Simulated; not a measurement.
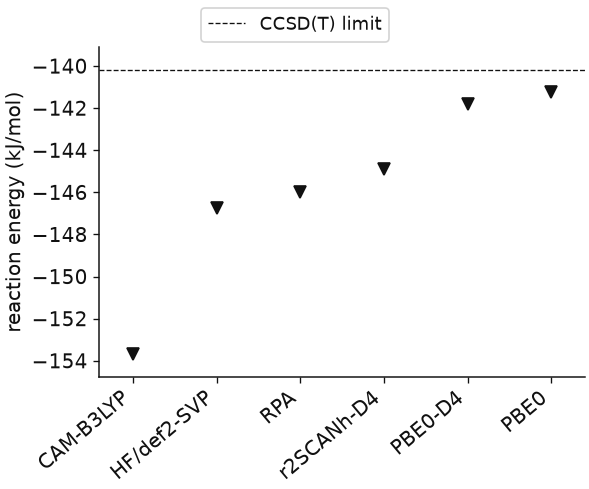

Electronic reaction energy of BSbH₄Te ([BH2][SbH][TeH]) + CH₇GeN (C[NH][GeH3]) → CH₈BGeN (B[N](C)[GeH3]) + SbH₃Te ([SbH2][TeH]) (SMILES in brackets) at several levels (functionals in def2-TZVPP unless a basis is named), isolated molecules at PBE0-D4 triple-zeta geometries, minima by their frequencies, no zero-point or thermal terms. The line is frozen-core CCSD(T) at the basis limit (MP2 extrapolated from triple and quadruple zeta, plus CCSD(T) less MP2 in a smaller set). RPA holds a correlation term that converges slowly with the basis, so part of the distance to the limit is basis error. No dispersion term is added to CAM-B3LYP and PBE0. The distance of HF/def2-SVP to the limit includes basis error. Core potentials past Kr. The limit lies 5.8 kJ/mol from CCSD(T)/def2-TZVPP, so the line itself is uncertain by a part of that.

Q: What range do the values span, the line included?

A: From −153.7 kJ/mol (CAM-B3LYP) to −140.2 kJ/mol (CCSD(T) limit).

Q: Give the values.

A:
```tsv
level	kJ/mol	less CCSD(T) limit
CAM-B3LYP	−153.7	−13.5
HF/def2-SVP	−146.7	−6.5
RPA	−146.0	−5.8
r2SCANh-D4	−144.9	−4.7
PBE0-D4	−141.8	−1.6
PBE0	−141.2	−1.0
CCSD(T) limit	−140.2	0.0
```

Caveats: no scalar relativity up to krypton; outer-core shells are correlated without core-valence functions, which makes the correlated values less sure; spin-orbit coupling is left out, and with Sb and Te it can shift these values.
